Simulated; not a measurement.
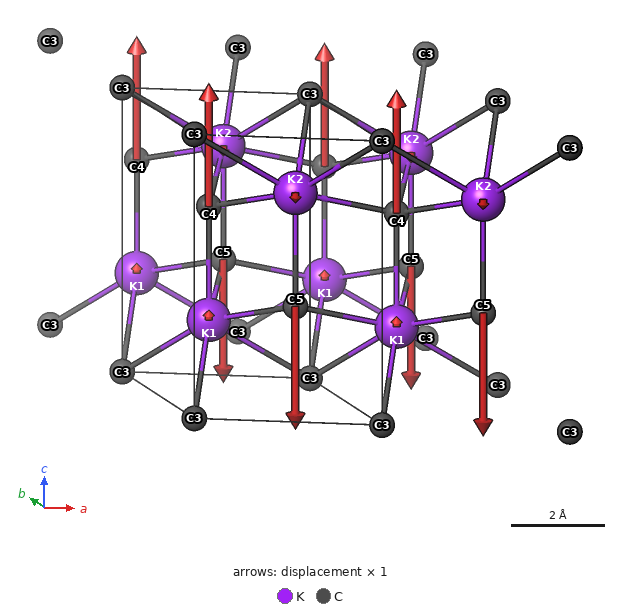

This is a relaxation of solid K2C3 (built on the A-type sesquioxide_164 type) (coarse preliminary run). The starting structure is drawn; red arrows show the displacements (the part carried along by the change of the cell is left out), at their true length.

Style: ball-and-stick. Shown: the cell of the calculation, repeated 2 × 2 × 1 with one cell outlined, slightly off an axis.

Case: A-type sesquioxide type (P-3m1, No. 164).

Method: DFT PBE, scalar-relativistic, plane waves, PAW.

Input
```yaml
crystal:
  lattice:
    - [4.1147013738, 0.0, 0.0]
    - [-2.0573506869, 3.5634359187, 0.0]
    - [0.0, 0.0, 6.4018069597]
  atoms:
    - { symbol: K, position: [0.3333333333, 0.6666666667, 0.245] }
    - { symbol: K, position: [0.6666666667, 0.3333333333, 0.755] }
    - { symbol: C, position: [0.0, 0.0, 0.0], spin: 1.91 }
    - { symbol: C, position: [0.3333333333, 0.6666666667, 0.645], spin: 0.57 }
    - { symbol: C, position: [0.6666666667, 0.3333333333, 0.355], spin: 0.57 }
basis:
  ecutwfc: 420
kpoints:
  mp_grid: { grid: [6, 6, 4] }
hamiltonian:
  xc: pbe
scf:
  occupations: { method: gaussian, width: 0.1 }
  lower_state_search: "off"
output:
  forces: true
  stress: true
  eigenvalues: true
  populations: true
magnetization:
  spin_polarized: true
relax:
  adjacent_minimum: "off"
  f_tol: 0.04
  max_steps: 70
  cell: { stress_tol: 0.4 }
```

Command:
```bash
dft run input.yaml --threads 1 --pin off --max-ram 2560MiB --backend cpu --events-out ev --progress --plain --runs-dir out
```

Q: Which element moves most?

A: Carbon: up to 2.79 Å, against 0.24 Å for potassium.

Q: Describe the change and its energy.

A: Over 24 accepted moves (26 points after the start) the energy falls by 1304 meV per atom. Largest force component: 1.3 eV/Å at the start, 0.035 eV/Å at the end. The pressure goes from 11.52 to −0.03 GPa. At 2 points the geometry stayed and the basis and grid were re-selected for the new cell (energy shift of 51.0 meV per atom at most each time). The largest moves relative to the cell, 2.79 Å, are those of C4 and C5. C4 goes along +c. By element the largest moves are C 2.79 Å, K 0.24 Å. The drawn cell changes as follows: a = b 4.115 → 3.158 Å (−23.3 %), c 6.402 → 9.466 Å (+47.9 %); the volume changes by −12.9 %. Near-neighbour distances that change, for instance: K1–C4 2.561 → 6.338 Å, C3–C4 3.288 → 1.910 Å, K1–K1 4.115 → 3.158 Å, K1–C4 (another image) 3.841 → 3.128 Å. New near contacts form: K1–C4 (another periodic image) (3.84 → 3.13 Å), K2–C5 (another periodic image) (3.84 → 3.13 Å). Near contacts open: K1–C4 (2.56 → 6.34 Å), K2–C5 (2.56 → 6.34 Å). Among the angles between lasting bonds that change: C3–K1–C5 163.1° → 77.9°, C5–K1–C5 112.3° → 71.6°, K1–C5–K1 112.3° → 71.6°. The space group stays P-3m1 (No. 164). The program noted that the starting moments weren't kept. The run may lie on a higher electronic state than the lowest, so the end point isn't shown to be the ground-state structure.

Time and hardware: the PBE cell relaxation behind this (5 atoms in its input) took 2.9 min of wall time on one thread of Intel Xeon 6975P-C (Granite Rapids), with a peak memory of 0.56 GiB. The host was shared, and the program was a development build.
